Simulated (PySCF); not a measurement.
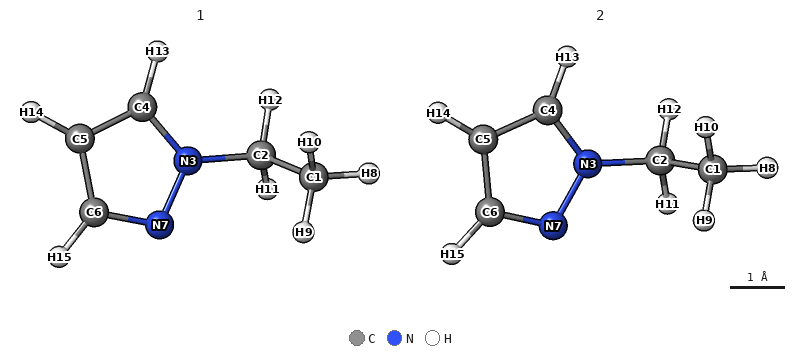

Two geometries of C$_{5}$H$_{8}$N$_{2}$, drawn at one scale. One is the start of a relaxation, the other its converged end. Style: ball-and-stick. Shown face on.

The calculation used PySCF, PBE0-D3(BJ)/def2-SVP geometry optimisation, gas phase. 

**Which one is relaxed?**

Structure 1 is the relaxed one. The start comes from GFN2-xTB. After 9 geometry steps the energy has fallen by 5.66 kJ/mol. Largest force component: 0.55 eV/Å at the start, 0.015 eV/Å at the end. The atom that moves furthest after the best rigid fit is H13 (0.39 Å). By element the largest moves are H 0.39 Å, N 0.25 Å, C 0.20 Å. Among the contacts that change: C4–H13 1.072 → 1.088 Å, C1–H10 1.088 → 1.100 Å, C1–C2 1.527 → 1.517 Å, C5–C6 1.401 → 1.411 Å. Among other motions, torsion angles change about C2–N3 by about 20°. The run took about 70 core-seconds on a shared host.
